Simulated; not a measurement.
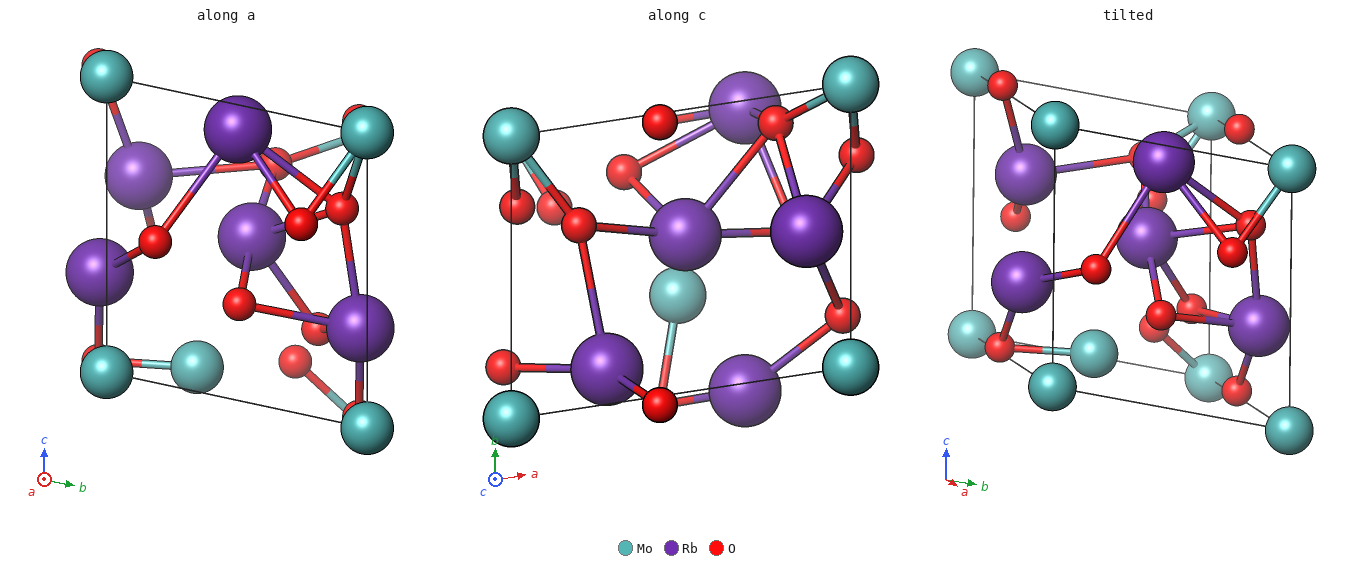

We look at a ball-and-stick model of the crystal along the a axis, along the c axis and slightly off an axis. Thin lines show the simulation cell, with boundary atoms drawn in all their periodic places. Cell: a = 7.409 Å, b = 6.230 Å, c = 6.846 Å, α = 101.69°, β = 87.93°, γ = 81.96°.

Explain the picture.

The material is Rb₂MoO₄. All rotations and mirrors are lost; the group is P1. The atoms show no order inside the cell. Atoms per cell: 14 (4 Rb, 2 Mo, 8 O).

Note that this is a made-up disordered cell, and that it hasn't been relaxed. The program was used for an electronic-structure calculation on it.

At this level of theory the cell isn't at rest (force components up to 5.4 eV/Å), so its distances can differ from those at equilibrium, the more so the softer the solid.

Timing: the run behind this (14 atoms in its input) took 3.6 min of wall time on 2 threads (processor not recorded). The program was a development build.
